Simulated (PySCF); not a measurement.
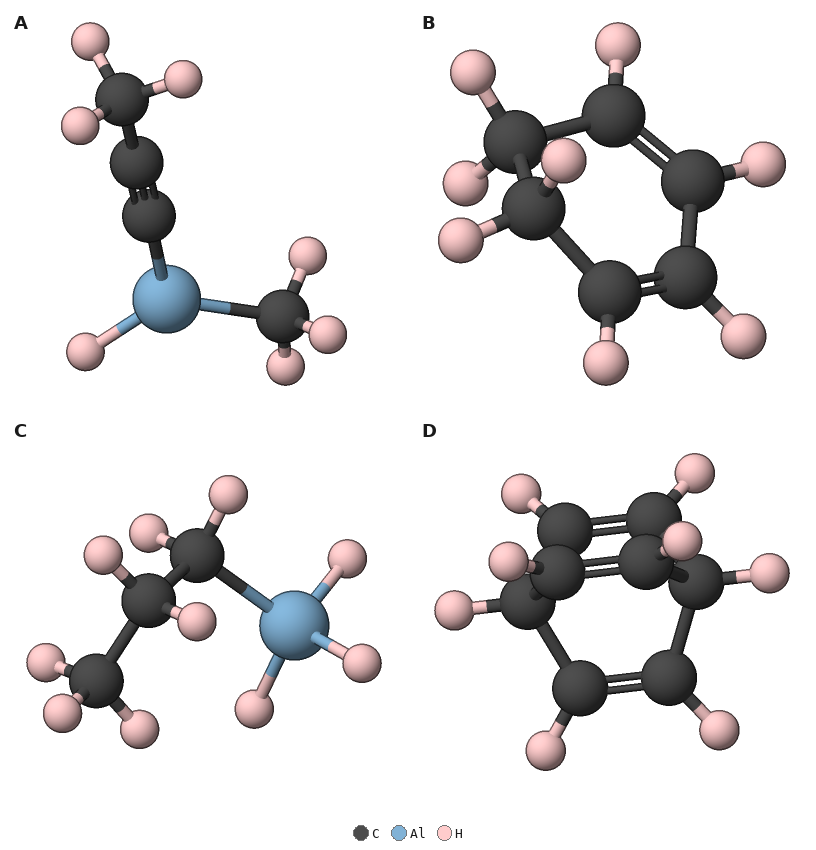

Simulated data, not a measurement (program: PySCF).

```xyz
14
charge -1, multiplicity 1
C    -1.6592    0.2545   -0.1517
C    -0.8855   -0.3412    1.0179
C     0.5241    0.2307    1.1611
Al    1.8400   -0.1461   -0.3547
H    -1.7733    1.3460   -0.0314
H    -2.6701   -0.1791   -0.2516
H    -1.1161    0.0969   -1.0974
H    -1.4918   -0.2048    1.9405
H    -0.8207   -1.4362    0.8713
H     0.9877   -0.1749    2.0824
H     0.4586    1.3253    1.3323
H     1.8436   -1.7735   -0.6486
H     1.4226    0.6540   -1.7394
H     3.3398    0.3479    0.1271
```

### Which picture belongs to the input above?

C. The file holds C3H10Al(-), `CC[CH2][AlH3-]`.

Cost: 4 timed runs behind this (inputs of 12 to 16 atoms) took 18 to 58 s of wall time each, on one thread (processor not recorded).
